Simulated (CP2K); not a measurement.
# PM3 run of C2H3F2 (SMILES F[CH]CF)

Aim: the energy change on altering one bond length of C2H3F2 at PM3, from 2 runs. 

The calculation is run with CP2K 2026.2.

1 further run of the same task is left out (set aside as unsound or not needed).

### 1 Starting point

C2H3F2 has 7 atoms, charge 0, and is taken as a doublet. SMILES: `F[CH]CF`. The shape is that of a GFN2-xTB optimisation. This is one conformer, not always the lowest.

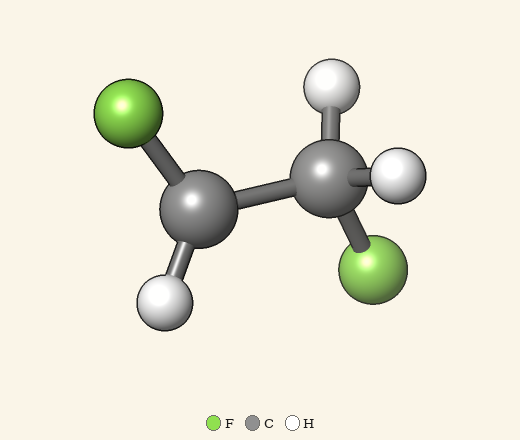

Viewed from a chosen angle; fluorine green, carbon grey, hydrogen white.

### 2 A single-point energy at PM3

job.inp reads:

```
&GLOBAL
    PROJECT job
    RUN_TYPE ENERGY
    PRINT_LEVEL MEDIUM
&END GLOBAL

&FORCE_EVAL
    METHOD QS
    &DFT
        MULTIPLICITY 2
        UNRESTRICTED_KOHN_SHAM T
        &QS
            METHOD PM3
            EPS_DEFAULT 1.0E-10
            &SE
                &COULOMB
                    CUTOFF [angstrom] 50
                    RC_RANGE [angstrom] 0
                &END COULOMB
                &EXCHANGE
                    CUTOFF [angstrom] 50
                    RC_RANGE [angstrom] 0
                &END EXCHANGE
            &END SE
        &END QS
        &POISSON
            PERIODIC NONE
            POISSON_SOLVER ANALYTIC
        &END POISSON
        &SCF
            SCF_GUESS ATOMIC
            EPS_SCF 1.0E-07
            MAX_SCF 80
            ADDED_MOS 4
            &DIAGONALIZATION
                ALGORITHM STANDARD
            &END DIAGONALIZATION
            &MIXING
                METHOD DIRECT_P_MIXING
                ALPHA 0.4
            &END MIXING
        &END SCF
        ! extra output
        &PRINT
            &MOMENTS
                PERIODIC F
                REFERENCE COM
                MAX_MOMENT 1
            &END MOMENTS
            &MO ON
                ENERGIES T
                OCCUPATION_NUMBERS T
                NDIGITS 6
                &EACH
                    QS_SCF 0
                &END EACH
                ADD_LAST NUMERIC
            &END MO
            &HIRSHFELD OFF
            &END HIRSHFELD
        &END PRINT
    &END DFT
    ! structure
    &SUBSYS
        ! vacuum box
        &CELL
            ABC 15 14.9 14.1
            PERIODIC NONE
        &END CELL
        &COORD
            F      6.744205     8.887930     6.004090
            C      6.896255     7.700720     6.606190
            C      8.242565     7.368470     7.103550
            F      8.369085     6.012070     7.260290
            H      5.986005     7.226580     6.922380
            H      8.460825     7.806740     8.095910
            H      9.013995     7.698580     6.395380
        &END COORD
    &END SUBSYS
&END FORCE_EVAL
```

Started as:

```sh
$ OMP_NUM_THREADS=1 cp2k.psmp job.inp > job.out
```

The program printed:

```text
CP2K| version string:                                       CP2K version 2026.2
[...]
 GLOBAL| Method name                                                        CP2K
[...]
 GLOBAL| Run type                                                         ENERGY
[...]
                             - Atoms:                                          7
[...]
                             - Spherical basis functions:                     19
[...]
 Number of electrons:                                                         13
[...]
     1 P_Mix/Diag. 0.40E+00    0.0     0.37719534       -38.1950720910 -3.82E+01
[...]
    20 DIIS/Diag.  0.62E-07    0.0     0.00000010       -42.7427046834  5.68E-14
  *** SCF run converged in    20 steps ***
  Core-core repulsion energy [eV]:                           1488.79096022588988
  Core Hamiltonian energy [eV]:                             -1953.79443262872564
  Two-electron integral energy [eV]:                        -1396.16934360879145
  Electronic energy [eV]:                                   -2651.87910443312103
  Total energy [eV]:                                        -1163.08814420723161
  Atomic reference energy [eV]:                              1159.95148224125592
  Heat of formation [kcal/mol]:                               -72.33314902982129
[...]
 SE_DIPOLE| Moment [Debye]         -0.08538333      -0.49809969      -0.77170973
 SE_DIPOLE| Derivative [a.u.]       0.00000000       0.00000000       0.00000000
 ENERGY| Total FORCE_EVAL ( QS ) energy [hartree]            -42.742704683392930
[...]
```

Wall time 0.99 s (1 thread of Intel Xeon 6975P-C (Granite Rapids), shared host); peak memory 0.18 GiB.

### 3 The distorted shape, same level

gas.inp reads:

```
&GLOBAL
   PROJECT gas
   RUN_TYPE ENERGY
   PRINT_LEVEL MEDIUM
&END
&FORCE_EVAL
   METHOD QUICKSTEP
   &DFT
      MULTIPLICITY 2
      UNRESTRICTED_KOHN_SHAM T
      &QS
         METHOD PM3
         EPS_DEFAULT 1.0E-10
         &SE
            &COULOMB
               CUTOFF [angstrom] 50
               RC_RANGE [angstrom] 0
            &END
            &EXCHANGE
               CUTOFF [angstrom] 50
               RC_RANGE [angstrom] 0
            &END
         &END
      &END
      &POISSON
         PERIODIC NONE
         POISSON_SOLVER ANALYTIC
      &END
      &SCF
         SCF_GUESS ATOMIC
         EPS_SCF 1.0E-07
         MAX_SCF 80
         ADDED_MOS 4
         &DIAGONALIZATION
            ALGORITHM STANDARD
         &END
         &MIXING
            METHOD DIRECT_P_MIXING
            ALPHA 0.4
         &END
      &END
      &PRINT
         &MOMENTS
            PERIODIC F
            REFERENCE COM
            MAX_MOMENT 1
         &END
         &MO ON
            ENERGIES T
            OCCUPATION_NUMBERS T
            NDIGITS 6
            &EACH
               QS_SCF 0
            &END
            ADD_LAST NUMERIC
         &END
         &HIRSHFELD OFF
         &END
      &END
   &END
   &SUBSYS
      &CELL
         ABC 15 14.9 14.4
         PERIODIC NONE
      &END
      &COORD
         F      6.744205     8.887930     5.980413
         C      6.896255     7.700720     6.582513
         C      8.242565     7.368470     7.079873
         F      8.369085     6.012070     7.236613
         H      5.986005     7.226580     6.898703
         H      8.537222     7.960147     8.419587
         H      9.013995     7.698580     6.371703
      &END
   &END
&END
```

Started as:

```sh
$ OMP_NUM_THREADS=1 cp2k.psmp -i gas.inp -o gas.out
```

The program printed:

```text
CP2K| version string:                                       CP2K version 2026.2
[...]
 GLOBAL| Method name                                                        CP2K
[...]
 GLOBAL| Run type                                                         ENERGY
[...]
                             - Atoms:                                          7
[...]
                             - Spherical basis functions:                     19
[...]
 Number of electrons:                                                         13
[...]
     1 P_Mix/Diag. 0.40E+00    0.0     0.37341122       -38.2876902678 -3.83E+01
[...]
    54 DIIS/Diag.  0.99E-07    0.0     0.00000010       -42.6998721770 -7.82E-14
  *** SCF run converged in    54 steps ***
  Core-core repulsion energy [eV]:                           1470.12437468825169
  Core Hamiltonian energy [eV]:                             -1951.00252132214632
  Two-electron integral energy [eV]:                        -1362.08893159959734
  Electronic energy [eV]:                                   -2632.04698712194522
  Total energy [eV]:                                        -1161.92261243369330
  Atomic reference energy [eV]:                              1159.95148224125592
  Heat of formation [kcal/mol]:                               -45.45534568702037
[...]
 SE_DIPOLE| Moment [Debye]         -0.06987604      -0.48405186      -0.74026676
 SE_DIPOLE| Derivative [a.u.]       0.00000000       0.00000000       0.00000000
 ENERGY| Total FORCE_EVAL ( QS ) energy [hartree]            -42.699872176980087
[...]
```

Run time: 1 s. Hardware: 1 thread of Intel Xeon 6975P-C (Granite Rapids), shared host; peak memory 0.18 GiB.

### 4 What came out

At PM3:

| quantity | value |
| --- | --- |
| first shape: total energy | -42.74270 Eh |
| first shape: dipole moment | 0.92 D |
| first shape: HOMO energy (highest over α and β) | -10.03 eV |
| first shape: LUMO energy (lowest over α and β) | 0.06 eV |
| first shape: heat of formation | -72.3 kcal/mol |
| distorted shape: total energy | -42.69987 Eh |
| distorted shape: dipole moment | 0.89 D |
| distorted shape: HOMO energy (highest over α and β) | -9.93 eV |
| distorted shape: LUMO energy (lowest over α and β) | -0.11 eV |
| distorted shape: heat of formation | -45.5 kcal/mol |
| energy change with the C3–H6 bond stretched from 1.107 to 1.494 Å | 1.166 eV |

With the C3–H6 bond stretched from 1.107 to 1.494 Å the energy rises by 1.17 eV (27 kcal/mol). The first shape isn't relaxed at this level, so the change isn't measured from a minimum.
